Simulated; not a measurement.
# NaMgF2: what a guessed cell relaxes into, part 3 of 3

The task: take a trial cell of NaMgF2 to zero force and stress.

DFT PBE, scalar-relativistic, plane waves, PAW. The steps go on from the part before.

### 6 Full relaxation

The end of the coarse run is made exact in the group found at a tolerance of 0.06 Å and reduced to its primitive cell.

Input file input.yaml:

```yaml
crystal:
  lattice:
    - [-1.4469778566, 2.9718790825, 4.7866444261]
    - [1.4469778566, -2.9718790825, 4.7866444261]
    - [1.4469778566, 2.9718790825, -4.7866444261]
  atoms:
    - { symbol: Na, position: [0.70773325, 0.70773325, 0.0] }
    - { symbol: Mg, position: [0.3541132164, 0.8541132164, 0.5] }
    - { symbol: F, position: [0.074047586, 0.2924594443, 0.7815881417] }
    - { symbol: F, position: [0.5108713026, 0.2924594443, 0.2184118583] }
basis:
  ecutwfc: 420
kpoints:
  mp_grid: { grid: [18, 18, 18] }
hamiltonian:
  xc: pbe
scf:
  occupations: { method: gaussian, width: 0.1 }
output:
  forces: true
  stress: true
  eigenvalues: true
  write_density: true
  write_potential: true
  elf: true
  volumetric_format: npy
relax:
  adjacent_minimum: "off"
  f_tol: 0.01
  max_steps: 80
  cell: { stress_tol: 0.05 }
```

Command:

```
dft run input.yaml --threads 1 --pin off --max-ram 2560MiB --backend cpu --events-out ev --progress --plain --runs-dir out
```

The program printed:

```text
Warning: RAYON_NUM_THREADS=1 ignored (pool sized by the plan → 1); use --threads N
basis.fft_grid_basis auto: the FFT boxes are laid along the combinations [[1, 0, 0], [0, 1, 0], [0, 1, 1]] of the cell's own vectors, 5.817, 5.817 and 2.894 Å long. The dense box has 40×40×20 points. Along the cell's own vectors, as sized, it would have 40×40×40, 2.00 times as many. Of the 4 symmetry operations that the crystal satisfies within crystal.symmetry.tolerance (time reversal apart; of a slab, those that keep its plane) the dense box along the cell's own vectors carries 4, and the one as laid loses 2 of those. basis.fft_grid_basis: typed keeps the cell's own vectors: state it where this run's energies or levels are differenced outside the engine with another run's, or held beside a run that keeps those vectors. Those combinations have planes normal to reciprocal vector 3, as the cell's own vectors have. Each planar average written beside output.write_density, output.write_potential has a row for each plane of the box: 20. The volumetric files lie along those combinations, not along the cell's own vectors: a cube or XSF file states them, and fields.json those of NumPy files.
Engine: dft, aarch64-unknown-linux-gnu
Pseudopotentials: kind: paw
Pseudopotential: Na, paw, valence charge 9, recommended cutoff 420 eV (normal), Na.paw
Pseudopotential: Mg, paw, valence charge 10, recommended cutoff 420 eV (normal), Mg.paw
Pseudopotential: F, paw, valence charge 7, recommended cutoff 420 eV (normal), F.paw
Functional definition: PBE
  parameter kappa = 0.804
  parameter beta = 0.06672455060314922
  exchange = pbe_x(kappa = kappa, mu = beta*pi^2/3)
  correlation = pbe_c(beta = beta)
Crystal: 4 atoms, lattice volume = 82.335 Å³
Basis set: ecut = 420 eV, 1595 PW (Γ), FFT grids on a1, a2, a2+a3, exchange–correlation on 80×80×40 points (8 copies of the dense FFT grid, shifted against one another)
Bands: 21, of which v1, the nominal top of the filled ones, is band 17 counted from 1 (16 counted from 0)
Symmetry: 4 space group operations
Space group: Imm2 (ITA 44), of the structure as read, at distance tolerance 4.4e-5 Å
k-points: 865 of 5832 (time reversal used)
Non-local potential: Na, projectors of the file, l = 0: 3, l = 1: 2, l = 2: 1
Non-local potential: Mg, projectors of the file, l = 0: 3, l = 1: 2, l = 2: 1
Non-local potential: F, projectors of the file, l = 0: 2, l = 1: 2, l = 2: 1
PAW form: soft (Blöchl's): semilocal exchange-correlation on the pseudo side does not see the compensation charge
PAW one-centre angular grid: Na, 110 points (default); XC on 64 Gauss nodes
PAW one-centre angular grid: Mg, 110 points (default); XC on 64 Gauss nodes
PAW one-centre angular grid: F, 110 points (default); XC on 64 Gauss nodes
Initial density: superposition of atomic densities (neutral atoms: chi_scale 0, normalization atom), corrected by the library's trained network
Initial wavefunctions: pseudopotential atomic-orbital guess
Functional: x = pbe(κ = 0.804, μ = 0.2195149727645171), c = pbe(β = 0.06672455060314922)
SCF iter   1: F=—  HF=-5031.096976 eV  |F-HF|=—  |Δ(HF+E_count)|=         —  Δρ=2.73e-3  dr2=7.16e-3  ethr=1.77e-3  ⟨swp⟩=5.6  Hψ=87531  notcnv=0
preconditioner: auto → none  [metal: Δε(μ)=0.013 eV  Ē_g=10.931 eV  σ=0.100 eV  W_gap=0.07  n_scr=16 (ndim 8)  ℏωp=14.8 eV  f_vac=0.285  D(μ)=0.51/eV (n_scr^D=0)  sad-step TF]
SCF iter   2: F=—  HF=-5031.096276 eV  |F-HF|=—  |Δ(HF+E_count)|=   6.99e-4  Δρ=1.32e-3  dr2=2.50e-3  ethr=2.17e-5  ⟨swp⟩=2.8  Hψ=36602  notcnv=0
SCF iter   3: F=—  HF=-5031.096229 eV  |F-HF|=—  |Δ(HF+E_count)|=   4.75e-5  Δρ=3.85e-4  dr2=1.39e-4  ethr=7.58e-6  ⟨swp⟩=2.5  Hψ=29381  notcnv=0  defer=1
SCF iter   4: F=—  HF=-5031.096378 eV  |F-HF|=—  |Δ(HF+E_count)|=   1.49e-4  Δρ=1.02e-4  dr2=8.45e-6  ethr=4.23e-7  ⟨swp⟩=2.0  Hψ=23577  notcnv=0  defer=2
SCF iter   5: F=—  HF=-5031.096393 eV  |F-HF|=—  |Δ(HF+E_count)|=   1.48e-5  Δρ=4.86e-5  dr2=1.21e-6  ethr=2.56e-8  ⟨swp⟩=2.1  Hψ=27900  notcnv=0  defer=49
SCF iter   6: F=-5031.096393 eV  HF=-5031.096393 eV  |F-HF|=7.65e-8  |Δ(HF+E_count)|=   5.69e-7  Δρ=5.27e-6  dr2=3.01e-8  ethr=3.03e-10  ⟨swp⟩=9.4  Hψ=143132  notcnv=0
SCF 1 converged in 6 iterations: F = -5031.096393 eV  dr2 = 3.01e-8
relax step   1: F+E_penalty+E_count = -5031.09639342 eV  Δ(F+E_penalty+E_count) = +0.000e0 eV  max|allowed force component| = 2.527e-2 eV/Å  Δτ_max = 0.0000 Å  P = +0.060 GPa  Ω = 82.335 Å³  (6 SCF iters, dr2 threshold 1.00e-7 eV, accepted)
Crystal: 4 atoms, lattice volume = 83.223 Å³
Basis set: ecut = 420 eV, 1597 PW (Γ), FFT grids on a1, a2, a2+a3, exchange–correlation on 80×80×40 points (8 copies of the dense FFT grid, shifted against one another)
Initial density: handed on by an earlier stage of this run
Initial wavefunctions: those handed on with the density
iter 1 solved again at ethr=7.75e-6 eV; its pass at ethr=3.10e-3 eV (dr2=2.56e-3 eV) is discarded
SCF iter   1: F=—  HF=-5031.096664 eV  |F-HF|=—  |Δ(HF+E_count)|=         —  Δρ=2.02e-3  dr2=2.57e-3  ethr=7.75e-6  ⟨swp⟩=2.0  Hψ=105290  notcnv=0
preconditioner: auto → none  [metal: Δε(μ)=0.010 eV  Ē_g=11.019 eV  σ=0.100 eV  W_gap=0.06  n_scr=16 (ndim 8)  ℏωp=14.7 eV  f_vac=0.292  D(μ)=0.52/eV (n_scr^D=0)]
SCF iter   2: F=—  HF=-5031.095867 eV  |F-HF|=—  |Δ(HF+E_count)|=   7.96e-4  Δρ=1.04e-3  dr2=4.46e-4  ethr=7.75e-6  ⟨swp⟩=2.7  Hψ=29359  notcnv=0
SCF iter   3: F=—  HF=-5031.095788 eV  |F-HF|=—  |Δ(HF+E_count)|=   7.88e-5  Δρ=4.68e-4  dr2=1.07e-4  ethr=1.35e-6  ⟨swp⟩=2.0  Hψ=28132  notcnv=0
SCF iter   4: F=—  HF=-5031.095767 eV  |F-HF|=—  |Δ(HF+E_count)|=   2.10e-5  Δρ=7.15e-5  dr2=1.55e-6  ethr=3.25e-7  ⟨swp⟩=2.4  Hψ=26657  notcnv=0
SCF iter   5: F=-5031.095769 eV  HF=-5031.095769 eV  |F-HF|=8.02e-8  |Δ(HF+E_count)|=   1.65e-6  Δρ=1.32e-5  dr2=3.94e-8  ethr=9.30e-10  ⟨swp⟩=10.9  Hψ=153771  notcnv=0
SCF 2 converged in 5 iterations: F = -5031.095769 eV  dr2 = 3.94e-8
  Residual-converged pass: ⟨swp⟩=1.0  Hψ=21647  notcnv=0  max |occ|·‖R‖ = 7.1e-9 eV (tolerance 1.0e-8 eV)  dr2=3.94e-8  dr2_onsite=2.89e-8  max |Δocc| = 2.5e-10
relax step   2: F+E_penalty+E_count = -5031.09576922 eV  Δ(F+E_penalty+E_count) = +6.242e-4 eV  max|allowed force component| = 2.127e-2 eV/Å  Δτ_max = 0.0108 Å  P = -0.070 GPa  Ω = 83.223 Å³  energy of the carried Pulay correction = -1.551e-3 eV  (5 SCF iters, dr2 threshold 3.07e-7 eV, accepted)
Crystal: 4 atoms, lattice volume = 83.040 Å³
iter 1 solved again at ethr=1.30e-6 eV; its pass at ethr=3.10e-3 eV (dr2=4.28e-4 eV) is discarded
SCF iter   1: F=—  HF=-5031.096508 eV  |F-HF|=—  |Δ(HF+E_count)|=         —  Δρ=9.00e-4  dr2=4.46e-4  ethr=1.30e-6  ⟨swp⟩=2.5  Hψ=92793  notcnv=0
preconditioner: auto → none  [metal: Δε(μ)=0.009 eV  Ē_g=10.977 eV  σ=0.100 eV  W_gap=0.05  n_scr=16 (ndim 8)  ℏωp=14.7 eV  f_vac=0.291  D(μ)=0.52/eV (n_scr^D=0)]
SCF iter   2: F=—  HF=-5031.096343 eV  |F-HF|=—  |Δ(HF+E_count)|=   1.65e-4  Δρ=4.01e-4  dr2=6.55e-5  ethr=1.30e-6  ⟨swp⟩=2.5  Hψ=29192  notcnv=0
SCF iter   3: F=—  HF=-5031.096329 eV  |F-HF|=—  |Δ(HF+E_count)|=   1.44e-5  Δρ=2.30e-4  dr2=2.58e-5  ethr=1.99e-7  ⟨swp⟩=2.1  Hψ=30141  notcnv=0
SCF iter   4: F=—  HF=-5031.096321 eV  |F-HF|=—  |Δ(HF+E_count)|=   8.11e-6  Δρ=3.41e-5  dr2=4.17e-7  ethr=7.83e-8  ⟨swp⟩=2.0  Hψ=25220  notcnv=0
SCF iter   5: F=-5031.096321 eV  HF=-5031.096321 eV  |F-HF|=9.65e-9  |Δ(HF+E_count)|=   2.88e-7  Δρ=4.63e-6  dr2=4.60e-9  ethr=1.01e-10  ⟨swp⟩=7.0  Hψ=125197  notcnv=0
SCF 3 converged in 5 iterations: F = -5031.096321 eV  dr2 = 4.60e-9
relax step   3: F+E_penalty+E_count = -5031.09632133 eV  Δ(F+E_penalty+E_count) = -5.521e-4 eV  max|allowed force component| = 1.150e-2 eV/Å  Δτ_max = 0.0063 Å  P = -0.030 GPa  Ω = 83.040 Å³  energy of the carried Pulay correction = -1.234e-3 eV  (5 SCF iters, dr2 threshold 3.34e-8 eV, accepted)
[... 12 lines left out ...]
relax step   4: F+E_penalty+E_count = -5031.09672665 eV  Δ(F+E_penalty+E_count) = -4.053e-4 eV  max|allowed force component| = 1.959e-3 eV/Å  Δτ_max = 0.0102 Å  P = +0.008 GPa  Ω = 82.925 Å³  energy of the carried Pulay correction = -1.033e-3 eV  (6 SCF iters, dr2 threshold 1.82e-8 eV, accepted)
[... 12 lines left out ...]
relax step   5: F+E_penalty+E_count = -5031.09813663 eV  Δ(F+E_penalty+E_count) = -1.410e-3 eV  max|allowed force component| = 1.823e-3 eV/Å  Δτ_max = 0.0000 Å  P = +0.042 GPa  Ω = 82.925 Å³  stress off target by 1.39e-1 GPa  SCF on the basis re-selected at this cell (its energy is not comparable with the rows above)  (7 SCF iters)
[... 11 lines left out ...]
relax step   6: F+E_penalty+E_count = -5031.09801238 eV  Δ(F+E_penalty+E_count) = +1.242e-4 eV  max|allowed force component| = 1.924e-3 eV/Å  Δτ_max = 0.0061 Å  P = +0.030 GPa  Ω = 83.100 Å³  energy of the carried Pulay correction = -3.436e-4 eV  (5 SCF iters, dr2 threshold 4.80e-8 eV, accepted)
[... 9 lines left out ...]
relax step   7: F+E_penalty+E_count = -5031.09838852 eV  Δ(F+E_penalty+E_count) = -3.761e-4 eV  max|allowed force component| = 1.790e-3 eV/Å  Δτ_max = 0.0000 Å  P = +0.034 GPa  Ω = 83.100 Å³  stress off target by 6.72e-2 GPa  SCF on the basis re-selected at this cell (its energy is not comparable with the rows above)  (6 SCF iters)
[... 10 lines left out ...]
relax step   8: F+E_penalty+E_count = -5031.09815641 eV  Δ(F+E_penalty+E_count) = +2.321e-4 eV  max|allowed force component| = 1.443e-3 eV/Å  Δτ_max = 0.0012 Å  P = +0.014 GPa  Ω = 83.249 Å³  energy of the carried Pulay correction = -2.788e-4 eV  (5 SCF iters, dr2 threshold 1.13e-8 eV, accepted)
iter 1 solved again at ethr=3.81e-8 eV; its pass at ethr=3.10e-3 eV (dr2=1.26e-5 eV) is discarded
SCF iter   1: F=—  HF=-5031.098207 eV  |F-HF|=—  |Δ(HF+E_count)|=         —  Δρ=5.09e-5  dr2=1.00e-7  ethr=3.81e-8  ⟨swp⟩=3.1  Hψ=143288  notcnv=0
preconditioner: auto → none  [metal: Δε(μ)=0.003 eV  Ē_g=10.981 eV  σ=0.100 eV  W_gap=0.02  n_scr=16 (ndim 8)  ℏωp=14.7 eV  f_vac=0.292  D(μ)=0.53/eV (n_scr^D=0)]
SCF iter   2: F=—  HF=-5031.098386 eV  |F-HF|=—  |Δ(HF+E_count)|=   1.79e-4  Δρ=2.52e-5  dr2=2.99e-8  ethr=3.03e-10  ⟨swp⟩=2.4  Hψ=30249  notcnv=0
SCF iter   3: F=—  HF=-5031.098432 eV  |F-HF|=—  |Δ(HF+E_count)|=   4.59e-5  Δρ=1.16e-5  dr2=7.59e-9  ethr=9.05e-11  ⟨swp⟩=2.4  Hψ=24492  notcnv=0
SCF iter   4: F=—  HF=-5031.098443 eV  |F-HF|=—  |Δ(HF+E_count)|=   1.12e-5  Δρ=2.15e-6  dr2=1.15e-9  ethr=2.30e-11  ⟨swp⟩=2.3  Hψ=28365  notcnv=0
SCF iter   5: F=-5031.098444 eV  HF=-5031.098444 eV  |F-HF|=6.40e-9  |Δ(HF+E_count)|=   2.62e-7  Δρ=3.07e-7  dr2=3.66e-11  ethr=1.00e-12  ⟨swp⟩=6.0  Hψ=99061  notcnv=0
SCF 9 converged in 5 iterations: F = -5031.098444 eV  dr2 = 3.66e-11
relax step   9: F+E_penalty+E_count = -5031.09844352 eV  Δ(F+E_penalty+E_count) = -2.871e-4 eV  max|allowed force component| = 1.468e-3 eV/Å  Δτ_max = 0.0000 Å  P = +0.016 GPa  Ω = 83.249 Å³  stress off target by 1.96e-2 GPa  SCF on the basis re-selected at this cell (its energy is not comparable with the rows above)  (5 SCF iters)
basis re-selected at this cell: Δ(F+E_penalty+E_count) = -2.871e-4 eV, ΔP = +0.002 GPa vs the last step (what re-selecting the basis moved, of the pressure what is left beyond the Pulay correction that the steps carried, after the strain that the cell walked since its last selection, with what the two solves' SCF thresholds leave and, on support functions, any second-order correction that the steps lacked; it is no measure of the basis error at this ecutwfc). This SCF's stress stands 1.96e-2 GPa from its target on what of the cell is left free (relax.cell.stress_tol is 5.00e-2 GPa) and its largest allowed force component is 1.47e-3 eV/Å (relax.f_tol is 1.00e-2 eV/Å): within both
SCF converged after 5 iterations
Free energy (F): -5031.098444 eV
Harris-Foulkes:  -5031.098444 eV  (|F-HF|=6.40e-9)
Internal energy: -5031.095778 eV  (E = F + TS)
E sigma→0 (E₀):  -5031.097111 eV
Entropy (-TS):   -0.002666 eV (-0.667 meV/atom)
Fermi energy:    3.315208 eV
--- Per-component energies (eV) ---
  E_band       = -742.997707
  E_kinetic    = 611.700516
  E_local      = -5331.636743  (includes V_loc(G=0)·N_el)
  E_nonlocal   = 357.085270
  E_hartree    = 2056.674158
  E_xc         = -228.364551
  E_vxc        = -293.002787  (∫ρ·V_xc dr)
  E_paw        = -956.911629  (= ΣΔE_a)
  E_vpaw       = -200.496699  (= ΣTr[D̂ρ^β])
  E_aug_tail   = 0.004207  (compensation charges beyond the density's cutoff)
  E_ewald      = -1539.647005
  E_smearing   = -0.002666  (= −TS)
  E_closure    = -0.000000  (closes the sum)
  Σ components = -5031.098444   (vs F -5031.098444, Δ=0.00e0)
--- Forces (eV/Å), atoms counted from 1 ---
  atom   1  Na     0.00000000     0.00000000    -0.00043233
  atom   2  Mg     0.00000000    -0.00000000     0.00146930
  atom   3  F      0.00000000    -0.00037147    -0.00051560
  atom   4  F      0.00000000     0.00037147    -0.00051560
  max |Σ_I F_I| component: 5.76e-6 eV/Å
--- Stress (GPa, compression-positive) ---
        0.019633      -0.000000      -0.000000
       -0.000000       0.009900       0.000000
       -0.000000       0.000000       0.019257
  P = ⅓ Tr σ = 0.0163 GPa (0.163 kbar)
--- Band table (eV; the first three rows and the last of 865) ---
  k-point 0: bands = ["-73.4471", "-49.5657", "-40.2327", "-40.1977", "-40.1656", "-22.1473", "-22.0383", "-21.4183", "-21.4146", "-21.1814", "-4.7905", "-3.4724", "-3.2547", "-2.9784", "-2.8539", "-2.6017", "1.5462", "6.4841", "7.5977", "8.7198", "9.5792"]
  k-point 1: bands = ["-73.4470", "-49.5651", "-40.2325", "-40.1973", "-40.1675", "-22.1496", "-22.0223", "-21.4341", "-21.4000", "-21.1872", "-4.7690", "-3.4588", "-3.2552", "-3.0467", "-2.9022", "-2.6054", "1.6291", "6.4654", "7.7283", "8.7162", "9.4131"]
  k-point 2: bands = ["-73.4466", "-49.5636", "-40.2320", "-40.1963", "-40.1728", "-22.1479", "-21.9853", "-21.4522", "-21.3844", "-21.2040", "-4.7079", "-3.4202", "-3.2662", "-3.2241", "-3.0384", "-2.6141", "1.8672", "6.4469", "8.0771", "8.7018", "9.3506"]
  k-point 864: bands = ["-73.4471", "-49.5657", "-40.2327", "-40.1977", "-40.1656", "-22.1487", "-22.0397", "-21.4155", "-21.4146", "-21.1804", "-4.8376", "-3.6036", "-3.2082", "-2.9793", "-2.8533", "-2.5878", "2.7560", "4.9698", "6.5136", "7.2869", "9.9310"]
--- Relaxed structure (6 steps of the walk, 6 accepted, 3 SCFs on fresh bases) ---
  F+E_penalty+E_count = -5031.09844352 eV   max|allowed force component| = 1.468e-3 eV/Å   (the final SCF, on the basis selected at the relaxed cell)
  cell:  # Å, volume = 83.2487 Å³
    - [-1.4437268656142181, 2.9533734535286866, 4.881060228492602]
    - [1.4437268656142181, -2.9533734535286866, 4.881060228492602]
    - [1.4437268656142181, 2.9533734535286866, -4.881060228492602]
  atoms:
    - { symbol: Na, position: [0.7063661445026713, 0.7063661445026713, -9.120510478285117e-21] }
    - { symbol: Mg, position: [0.3542476446658414, 0.8542476446658415, 0.49999999999999994] }
    - { symbol: F, position: [0.07357090573831318, 0.29307578291574365, 0.7804951228225695] }
    - { symbol: F, position: [0.5125806600931742, 0.29307578291574365, 0.21950487717743047] }
```

Run time: 41 min. Hardware: 1 thread of Arm Neoverse N1, shared host; peak memory 1.5 GiB.

The steps of the relaxation:

| step | energy from step 1 (eV/cell) | largest force component (eV/Å) | pressure (GPa) | volume (Å³) |
| --- | --- | --- | --- | --- |
| 1 | 0.0000 | 0.0253 | 0.06 | 82.33 |
| 2 | 0.0006 | 0.0213 | -0.07 | 83.22 |
| 3 | 0.0001 | 0.0115 | -0.03 | 83.04 |
| 4 | -0.0003 | 0.0020 | 0.01 | 82.93 |
| 5 | -0.0017 | 0.0018 | 0.04 | 82.93 |
| 6 | -0.0016 | 0.0019 | 0.03 | 83.10 |
| 7 | -0.0020 | 0.0018 | 0.03 | 83.10 |
| 8 | -0.0018 | 0.0014 | 0.01 | 83.25 |
| 9 | -0.0021 | 0.0015 | 0.02 | 83.25 |

Step 1 is the start. Steps 5, 7, 9 each repeat the geometry before them on a plane-wave basis chosen anew, so the energy can jump there without any move.

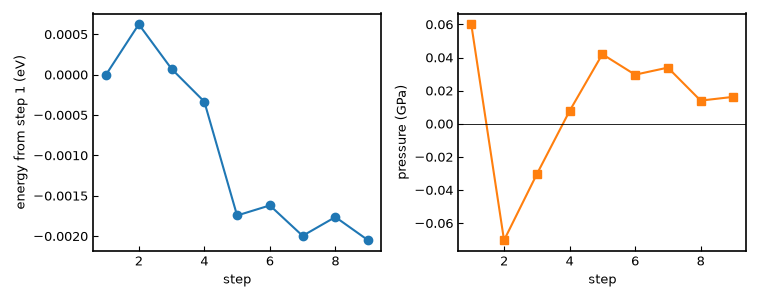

Energy and pressure along the relaxation.

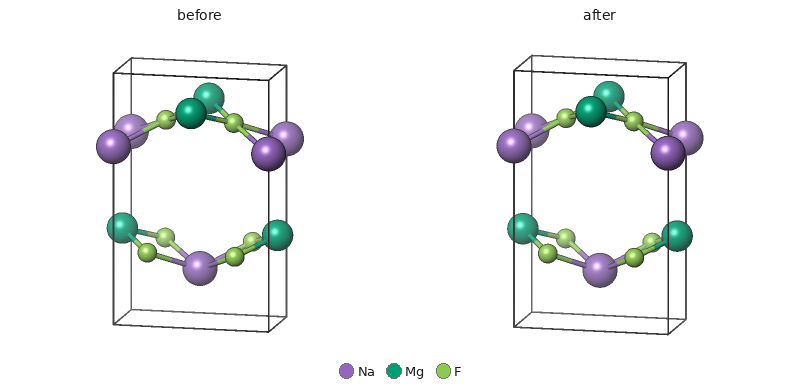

Before and after, at one scale.

Lengths and angles in the start's conventional setting:

|  | before | after | change |
| --- | --- | --- | --- |
| a (Å) | 2.894 | 2.887 | -0.2 % |
| b (Å) | 5.944 | 5.907 | -0.6 % |
| c (Å) | 9.573 | 9.762 | +2.0 % |
| volume (Å³/atom) | 20.58 | 20.81 | +1.1 % |
| shortest distance (Å) | 2.032 | 2.030 | -0.1 % |
| space group (0.01 Å) | Imm2 | Imm2 | same |

Forces and stress were held to the start's 4 operations: a distortion of lower symmetry was not tested.

Axes a, b and c in the maps are those of this run's conventional cell (a, b, c = 2.887, 5.907, 9.762 Å).

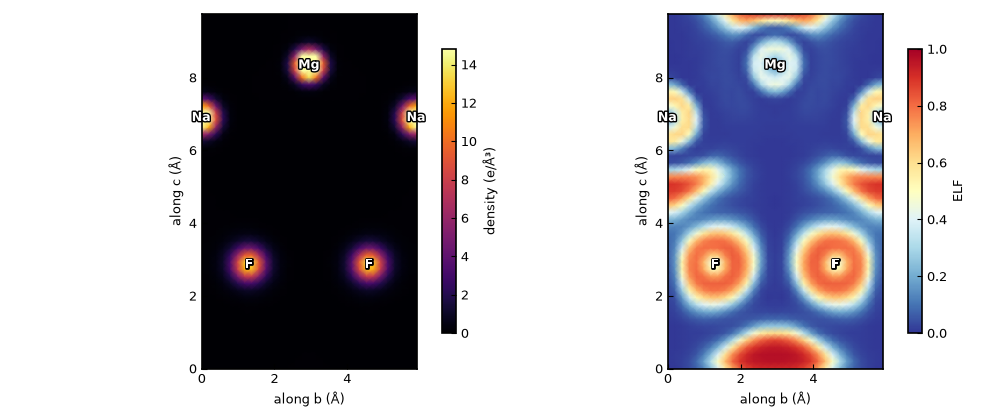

Density (left) and ELF (right) in a lattice plane of the grid's cell (edges 5.91 and 9.76 Å, at 0.000 of the third edge), which holds Na and Mg and F. Only atoms in the plane are labelled; the density scale stops at 14.81 e/Å³. Both are smooth fields of the valence electrons: close to the nuclei they are not physical.

The highest ELF values outside the cores: 0.97 between the atoms, 1.8 Å from Mg; 0.83 in the shell around F, 0.5 Å from F.

### 7 Results

The summary covers parts 1 to 3. Changes of volume or cell count from the first structure of part 1.

| quantity | value |
| --- | --- |
| symmetry at the end (tolerance 0.05 Å) | space group Imm2 (No. 44) |
| conventional cell | a = 2.887 Å, b = 5.907 Å, c = 9.762 Å, α = 90.00°, β = 90.00°, γ = 90.00° |
| volume | 20.81 Å³/atom |
| energy over the elements (uncorrected; H, N, O, F and Cl as molecules) | -2.42 eV/atom |
| gap on the mesh | none (metal) |

The space group Imm2 (No. 44) is kept, and the volume per atom grows by 154.0 % from the first guess. It lies below the elements, which doesn't yet make it stable: competing phases were not computed in this session. No finished test with a distortion of lower symmetry is shown, so the end may be a saddle point. A spin-polarised run here lost its starting moments, which speaks against magnetism, though one start doesn't rule it out. Other magnetic orders were not searched.
